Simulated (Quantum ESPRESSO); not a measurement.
## Carriers in Li3SF (invented, antiperovskite type)

Aim: where do the bands of Li3SF (invented, antiperovskite type) have their extrema, how heavy are electrons and holes, and what Seebeck coefficient follows?

Program: Quantum ESPRESSO 7.5. Level of theory: DFT PBEsol, scalar-relativistic, plane waves, GBRV ultrasoft pseudopotentials. Results are calculated unless marked as measured.

## Step 1: The structure

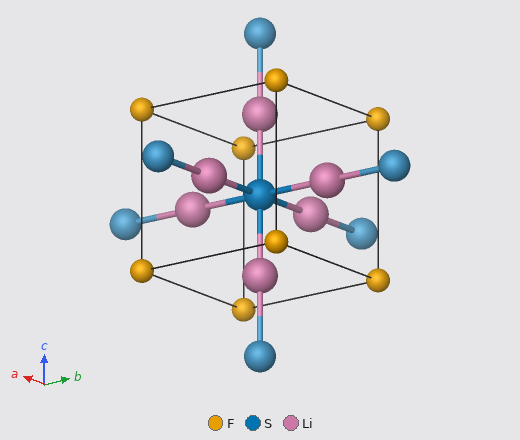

The cell as given, from a free direction (fluorine orange, sulfur blue, lithium pink). Some periodic images of atoms are drawn too.

## Step 2: A first look on a coarse mesh

A coarse mesh with broad smearing shows cheaply whether there is a gap and how far the cell is from rest. The later settings follow from it.

File probe.in:

```
&control
   calculation = 'scf'
   prefix = 'x'
   outdir = './tmp'
   pseudo_dir = './pseudo'
   tprnfor = .true.
   tstress = .true.
   verbosity = 'high'
/
&system
   ibrav = 0
   nat = 5
   ntyp = 3
   ecutwfc = 45.0
   ecutrho = 270.0
   occupations = 'smearing'
   smearing = 'gaussian'
   degauss = 0.01
/
&electrons
   conv_thr = 1.0d-07
   mixing_beta = 0.7
   electron_maxstep = 100
/
ATOMIC_SPECIES
 F      18.9984  F.upf
 S      32.0600  S.upf
 Li      6.9400  Li.upf
CELL_PARAMETERS angstrom
     5.200000000    0.000000000    0.000000000
     0.000000000    5.200000000    0.000000000
     0.000000000    0.000000000    5.200000000
ATOMIC_POSITIONS crystal
 F      0.000000000   0.000000000   0.000000000
 S      0.500000000   0.500000000   0.500000000
 Li     0.500000000   0.500000000   0.000000000
 Li     0.500000000   0.000000000   0.500000000
 Li     0.000000000   0.500000000   0.500000000
K_POINTS automatic
 4 4 4 0 0 0
```

On the command line:

```
$ OMP_NUM_THREADS=1 mpirun -n 4 pw.x -nk 4 -in probe.in > probe.out
```

Log:

```text
Program PWSCF v.7.5

     This program is part of the open-source Quantum ESPRESSO suite
     for quantum simulation of materials; please cite
         "P. Giannozzi et al., J. Phys.:Condens. Matter 21 395502 (2009);
         "P. Giannozzi et al., J. Phys.:Condens. Matter 29 465901 (2017);
         "P. Giannozzi et al., J. Chem. Phys. 152 154105 (2020);
     in publications or presentations arising from this work. More details at

     Message from routine setup:
     using ibrav=0 with symmetry is DISCOURAGED, use correct ibrav instead

     G-vector sticks info
     --------------------
     sticks:   dense  smooth     PW     G-vecs:    dense   smooth      PW
     Sum        2077    1369    405                71111    38641    6043

     Using Slab Decomposition

     bravais-lattice index     =            0
     lattice parameter (alat)  =       9.8266  a.u.
     unit-cell volume          =     948.8698 (a.u.)^3
     number of atoms/cell      =            5
     number of atomic types    =            3
     number of electrons       =        22.00
     number of Kohn-Sham states=           15
     kinetic-energy cutoff     =      45.0000  Ry
     charge density cutoff     =     270.0000  Ry
     scf convergence threshold =      1.0E-07
     mixing beta               =       0.7000
     number of iterations used =            8  plain     mixing
     Exchange-correlation= SLA  PW   PSX  PSC
                           (   1   4  10   8   0   0   0)

     celldm(1)=   9.826576  celldm(2)=   0.000000  celldm(3)=   0.000000
     celldm(4)=   0.000000  celldm(5)=   0.000000  celldm(6)=   0.000000

     crystal axes: (cart. coord. in units of alat)
               a(1) = (   1.000000   0.000000   0.000000 )
               a(2) = (   0.000000   1.000000   0.000000 )
               a(3) = (   0.000000   0.000000   1.000000 )

     reciprocal axes: (cart. coord. in units 2 pi/alat)
               b(1) = (  1.000000  0.000000  0.000000 )
               b(2) = (  0.000000  1.000000  0.000000 )
               b(3) = (  0.000000  0.000000  1.000000 )

     PseudoPot. # 1 for F  read from file:
     ./pseudo/F.upf
     Pseudo is Ultrasoft, Zval =  7.0
     Using radial grid of  799 points,  4 beta functions with:
                l(1) =   0
                l(2) =   0
                l(3) =   1
                l(4) =   1
     Q(r) pseudized with  8 coefficients,  rinner =    0.950   0.950   0.950

     PseudoPot. # 2 for S  read from file:
     ./pseudo/S.upf
     Pseudo is Ultrasoft + core correction, Zval =  6.0
     Using radial grid of  907 points,  6 beta functions with:
                l(1) =   0
                l(2) =   0
                l(3) =   1
                l(4) =   1
                l(5) =   2
                l(6) =   2
     Q(r) pseudized with  8 coefficients,  rinner =    1.300   1.300   1.300
                                                       1.300   1.300

     PseudoPot. # 3 for Li read from file:
     ./pseudo/Li.upf
     Pseudo is Ultrasoft, Zval =  3.0
     Using radial grid of  751 points,  5 beta functions with:
                l(1) =   0
                l(2) =   0
                l(3) =   0
                l(4) =   1
                l(5) =   1
     Q(r) pseudized with 10 coefficients,  rinner =    1.150   1.150   1.150

     atomic species   valence    mass     pseudopotential
     F                 7.00    18.99840     F ( 1.00)
     S                 6.00    32.06000     S ( 1.00)
     Li                3.00     6.94000     Li( 1.00)

     48 Sym. Ops., with inversion, found

                                    s                        frac. trans.

      isym =  1     identity

 cryst.   s( 1) = (     1          0          0      )
                  (     0          1          0      )
                  (     0          0          1      )

 cart.    s( 1) = (  1.0000000  0.0000000  0.0000000 )
                  (  0.0000000  1.0000000  0.0000000 )
                  (  0.0000000  0.0000000  1.0000000 )

      isym =  2     180 deg rotation - cart. axis [0,0,1]

 cryst.   s( 2) = (    -1          0          0      )
                  (     0         -1          0      )
                  (     0          0          1      )

 cart.    s( 2) = ( -1.0000000  0.0000000  0.0000000 )
                  (  0.0000000 -1.0000000  0.0000000 )
                  (  0.0000000  0.0000000  1.0000000 )

      isym =  3     180 deg rotation - cart. axis [0,1,0]

 cryst.   s( 3) = (    -1          0          0      )
                  (     0          1          0      )
                  (     0          0         -1      )

 cart.    s( 3) = ( -1.0000000  0.0000000  0.0000000 )
                  (  0.0000000  1.0000000  0.0000000 )
                  (  0.0000000  0.0000000 -1.0000000 )

      isym =  4     180 deg rotation - cart. axis [1,0,0]

 cryst.   s( 4) = (     1          0          0      )
                  (     0         -1          0      )
                  (     0          0         -1      )

 cart.    s( 4) = (  1.0000000  0.0000000  0.0000000 )
                  (  0.0000000 -1.0000000  0.0000000 )
                  (  0.0000000  0.0000000 -1.0000000 )

      isym =  5     180 deg rotation - cart. axis [1,1,0]

 cryst.   s( 5) = (     0          1          0      )
[...]
cart.    s( 5) = (  0.0000000  1.0000000  0.0000000 )
[...]
isym =  6     180 deg rotation - cart. axis [1,-1,0]

 cryst.   s( 6) = (     0         -1          0      )
[...]
cart.    s( 6) = (  0.0000000 -1.0000000  0.0000000 )
[...]
isym =  7      90 deg rotation - cart. axis [0,0,-1]

 cryst.   s( 7) = (     0         -1          0      )
[...]
cart.    s( 7) = (  0.0000000  1.0000000  0.0000000 )
[...]
isym =  8      90 deg rotation - cart. axis [0,0,1]

 cryst.   s( 8) = (     0          1          0      )
[...]
cart.    s( 8) = (  0.0000000 -1.0000000  0.0000000 )
[...]
isym =  9     180 deg rotation - cart. axis [1,0,1]

 cryst.   s( 9) = (     0          0          1      )
[...]
cart.    s( 9) = (  0.0000000  0.0000000  1.0000000 )
[...]
isym = 10     180 deg rotation - cart. axis [-1,0,1]

 cryst.   s(10) = (     0          0         -1      )
[...]
cart.    s(10) = (  0.0000000  0.0000000 -1.0000000 )
[...]
isym = 11      90 deg rotation - cart. axis [0,1,0]

 cryst.   s(11) = (     0          0         -1      )
[...]
-1.8846  -1.8038  -1.7732   1.8209   3.4933   4.0683   5.0941

     occupation numbers
     1.0000   1.0000   1.0000   1.0000   1.0000   1.0000   1.0000   1.0000
     1.0000   1.0000   1.0000   0.0000   0.0000   0.0000   0.0000

          k = 0.0000 0.2500-0.5000 (  4838 PWs)   bands (ev):

   -46.8032 -46.8027 -46.8023 -20.0390 -11.9826  -2.9459  -2.8480  -2.7042
    -1.8487  -1.8144  -1.7988   2.4840   2.8449   4.0734   4.8531

     occupation numbers
     1.0000   1.0000   1.0000   1.0000   1.0000   1.0000   1.0000   1.0000
     1.0000   1.0000   1.0000   0.0000   0.0000   0.0000   0.0000

          k = 0.0000-0.5000-0.5000 (  4812 PWs)   bands (ev):

   -46.8027 -46.8027 -46.8027 -20.0388 -11.9875  -2.9340  -2.9340  -2.6689
    -1.8048  -1.7629  -1.7629   2.0348   3.6202   4.1325   4.1325

     occupation numbers
     1.0000   1.0000   1.0000   1.0000   1.0000   1.0000   1.0000   1.0000
     1.0000   1.0000   1.0000   0.0000   0.0000   0.0000   0.0000

          k = 0.2500 0.2500 0.2500 (  4842 PWs)   bands (ev):

   -46.8034 -46.8024 -46.8024 -20.0390 -11.9828  -2.8550  -2.8117  -2.8117
    -1.8331  -1.8216  -1.8216   2.1492   3.5874   3.5874   4.0182

     occupation numbers
     1.0000   1.0000   1.0000   1.0000   1.0000   1.0000   1.0000   1.0000
     1.0000   1.0000   1.0000   0.0000   0.0000   0.0000   0.0000

          k = 0.2500 0.2500-0.5000 (  4826 PWs)   bands (ev):

   -46.8030 -46.8027 -46.8024 -20.0388 -11.9878  -2.8903  -2.8201  -2.7222
    -1.8825  -1.8394  -1.7834   2.5583   3.1282   3.1980   4.1990

     occupation numbers
     1.0000   1.0000   1.0000   1.0000   1.0000   1.0000   1.0000   1.0000
     1.0000   1.0000   1.0000   0.0000   0.0000   0.0000   0.0000

          k = 0.2500-0.5000-0.5000 (  4816 PWs)   bands (ev):

   -46.8027 -46.8027 -46.8027 -20.0385 -11.9929  -2.8335  -2.8335  -2.6886
    -1.8766  -1.8401  -1.8401   2.3341   3.1557   3.1557   4.2306

     occupation numbers
     1.0000   1.0000   1.0000   1.0000   1.0000   1.0000   1.0000   1.0000
     1.0000   1.0000   1.0000   0.0000   0.0000   0.0000   0.0000

          k =-0.5000-0.5000-0.5000 (  4776 PWs)   bands (ev):

   -46.8027 -46.8027 -46.8027 -20.0382 -11.9983  -2.7074  -2.7074  -2.7074
    -1.9436  -1.9436  -1.9436   2.6864   2.6864   2.6864   5.9215

     occupation numbers
     1.0000   1.0000   1.0000   1.0000   1.0000   1.0000   1.0000   1.0000
     1.0000   1.0000   1.0000   0.0000   0.0000   0.0000   0.0000

     the Fermi energy is    -0.5151 ev

!    total energy              =    -115.91843895 Ry
     estimated scf accuracy    <       0.00000007 Ry
     smearing contrib. (-TS)   =      -0.00000000 Ry
     internal energy E=F+TS    =    -115.91843895 Ry

     The total energy is F=E-TS. E is the sum of the following terms:
     one-electron contribution =     -78.79758257 Ry
     hartree contribution      =      41.09522148 Ry
     xc contribution           =     -27.29757770 Ry
     ewald contribution        =     -50.91850015 Ry

     convergence has been achieved in   9 iterations

     Forces acting on atoms (cartesian axes, Ry/au):

     atom    1 type  1   force =     0.00000000    0.00000000    0.00000000
     atom    2 type  2   force =     0.00000000    0.00000000    0.00000000
     atom    3 type  3   force =     0.00000000    0.00000000    0.00000000
     atom    4 type  3   force =     0.00000000    0.00000000    0.00000000
     atom    5 type  3   force =     0.00000000    0.00000000    0.00000000
     The non-local contrib.  to forces
     atom    1 type  1   force =     0.00000000    0.00000000    0.00000000
     atom    2 type  2   force =     0.00000000    0.00000000    0.00000000
     atom    3 type  3   force =     0.00000000    0.00000000    0.00000000
     atom    4 type  3   force =     0.00000000    0.00000000    0.00000000
     atom    5 type  3   force =     0.00000000    0.00000000    0.00000000
     The ionic contribution  to forces
     atom    1 type  1   force =    -0.00000000   -0.00000000   -0.00000000
     atom    2 type  2   force =     0.00000000    0.00000000    0.00000000
     atom    3 type  3   force =     0.00000000    0.00000000   -0.00000000
     atom    4 type  3   force =     0.00000000   -0.00000000    0.00000000
     atom    5 type  3   force =    -0.00000000    0.00000000    0.00000000
     The local contribution  to forces
     atom    1 type  1   force =     0.00000000    0.00000000    0.00000000
[...]
The core correction contribution to forces
[...]
The Hubbard contrib.    to forces
[...]
atom    3 type  3   force =     0.00000000    0.00000000    0.00000000
     atom    4 type  3   force =     0.00000000    0.00000000    0.00000000
     atom    5 type  3   force =     0.00000000    0.00000000    0.00000000
     The SCF correction term to forces
     atom    1 type  1   force =     0.00000000    0.00000000    0.00000000
     atom    2 type  2   force =     0.00000000   -0.00000000   -0.00000000
     atom    3 type  3   force =     0.00000000    0.00000000   -0.00000000
     atom    4 type  3   force =     0.00000000    0.00000000    0.00000000
     atom    5 type  3   force =    -0.00000000    0.00000000    0.00000000

     Total force =     0.000000     Total SCF correction =     0.000000

     Computing stress (Cartesian axis) and pressure

          total   stress  (Ry/bohr**3)                   (kbar)     P=      -55.49
  -0.00037724   0.00000000   0.00000000          -55.49        0.00        0.00
   0.00000000  -0.00037724   0.00000000            0.00      -55.49        0.00
   0.00000000   0.00000000  -0.00037724            0.00        0.00      -55.49

     kinetic stress (kbar)   3579.48      0.00      0.00
                                0.00   3579.48      0.00
                                0.00      0.00   3579.48

     local   stress (kbar)  -2334.81     -0.00     -0.00
                               -0.00  -2334.81     -0.00
                               -0.00     -0.00  -2334.81

     nonloc. stress (kbar)    410.37      0.00      0.00
                                0.00    410.37      0.00
                                0.00      0.00    410.37

     hartree stress (kbar)   2123.69      0.00      0.00
                                0.00   2123.69     -0.00
                                0.00     -0.00   2123.69

     exc-cor stress (kbar)   -597.74     -0.00      0.00
                               -0.00   -597.74      0.00
                                0.00      0.00   -597.74

     corecor stress (kbar)   -605.15     -0.00     -0.00
                               -0.00   -605.15     -0.00
                               -0.00     -0.00   -605.15

     ewald   stress (kbar)  -2631.33      0.00      0.00
                                0.00  -2631.33      0.00
                                0.00      0.00  -2631.33

     hubbard stress (kbar)      0.00      0.00      0.00
                                0.00      0.00      0.00
                                0.00      0.00      0.00

     DFT-D   stress (kbar)      0.00      0.00      0.00
[...]
XDM     stress (kbar)      0.00      0.00      0.00
[...]
dft-nl  stress (kbar)      0.00      0.00      0.00
                                0.00      0.00      0.00
                                0.00      0.00      0.00

     TS-vdW  stress (kbar)      0.00      0.00      0.00
                                0.00      0.00      0.00
                                0.00      0.00      0.00

     MDB     stress (kbar)      0.00      0.00      0.00
                                0.00      0.00      0.00
                                0.00      0.00      0.00

     3D-RISM stress (kbar)      0.00      0.00      0.00
                                0.00      0.00      0.00
                                0.00      0.00      0.00

     Writing all to output data dir ./tmp/x.save/ :
     XML data file, charge density, pseudopotentials, collected wavefunctions

   JOB DONE.
```

Wall time 6.7 s (4 MPI ranks of Intel Xeon Platinum 8559C (Emerald Rapids), shared host); peak memory 0.15 GiB; 26 s of CPU time.

A gap read on the k-mesh alone can miss the band edges.

Numbers from this step:

```yaml
free_energy: -1577.1507 eV
energy_per_atom: -315.4301 eV
volume_per_atom: 28.12 Å³
pressure: -5.549 GPa
gap_on_the_ground_state_mesh: 2.599 eV
```

The cell starts stretched (-5.5 GPa), and the mesh shows a gap of 2.60 eV.

[end of part 1 of 5]

[Launcher and loader lines and one remark on files are left out of these logs.]

[Logs are printed without paths, hosts, clocks, repeated set-up lines and the standing remarks that a program may print on its own settings, such as how far it seeks lower states.]

[Hosts, paths, dates, database ids (printed as entryN), source tags and the programs' standing remarks are cut or masked in the printed files.]
